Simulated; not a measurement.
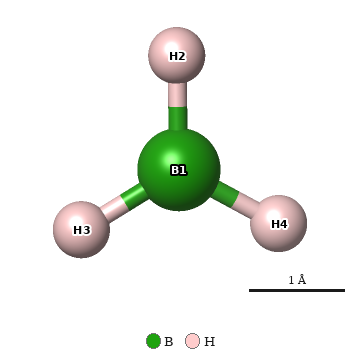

**Figure 1.** The structure (ball-and-stick view, seen at a tilt; atoms are numbered from 1 in the order of the input). Bond lengths as drawn: B–H 1.21 Å.

**Single-point calculation of BH3**

BH3, SMILES B, computed with MP2/def2-TZVPP, RHF.

The geometry was optimised with wB97X-V/def2-SVP.

Input
```yaml
crystal:
  periodic: [false, false, false]
  atoms:
    - {symbol: B, position_ang: [0.013877, -0.015077, -0.005056]}
    - {symbol: H, position_ang: [0.993544, 0.386297, 0.575512]}
    - {symbol: H, position_ang: [-0.279562, -1.185306, 0.043556]}
    - {symbol: H, position_ang: [-0.672359, 0.753786, -0.634212]}
basis:
  gaussian:
    orbitals: def2-TZVPP
total_charge: 0
correlation:
  method: mp2
  frozen_orbitals: {B: 1, H: 0}
```

Hardware: 1 thread of Arm Neoverse V1, 24 GiB of memory available, shared host.

Run as:
```bash
dft run input.yaml --threads 1 --pin off --max-ram 3480MiB --events-out events.jsonl --progress --plain --runs-dir runs
```

Output
```
Functional definition: HF
  name "HF"
  exchange = exact_x
  correlation = 0
412 factors; integrals over basis functions are off by at most 6.9e-4 eV
mean field evaluation 1: about -717.9533 eV, gradient 9.8e0 eV
mean field evaluation 2: about -717.9533 eV, gradient 9.8e0 eV
mean field evaluation 4: about -718.3847 eV, gradient 1.5e-1 eV
mean field evaluation 8: about -718.3847 eV, gradient 1.1e-4 eV
mean field -718.38466212 eV, -26.4001493944 hartree, gradient 7.2e-7 eV, S^2 0.000000; 0 other end points of the search recorded, 0 dependent functions left out
1 core orbitals not correlated: weight in the atoms' cores, before any rotation towards them, 1.000 or more for the frozen orbitals, at most 0.000 for the correlated occupied ones
reference -718.38466212 eV, -26.4001493944 hartree; 3, 3 occupied and 69, 69 virtual orbitals, 412 factors
second order -3.08230577 eV of doubles, -0.00000000 eV of singles
Total energy: -721.46696789 eV, -26.5134220420 hartree
```

Key numbers

```csv
quantity,value
outcome,converged
total energy,−26.513422 hartree
SCF energy,−26.400149 hartree
MP2 energy,−26.513422 hartree
correlation energy,−0.113273 hartree
basis functions,73
SCF solution under orbital rotations,stable
peak memory,0.084 GiB
```

Time and hardware: the run behind this (4 atoms in its input) took 0.24 s of wall time on one thread of Arm Neoverse V1. The machine was shared, and the program was a development build.
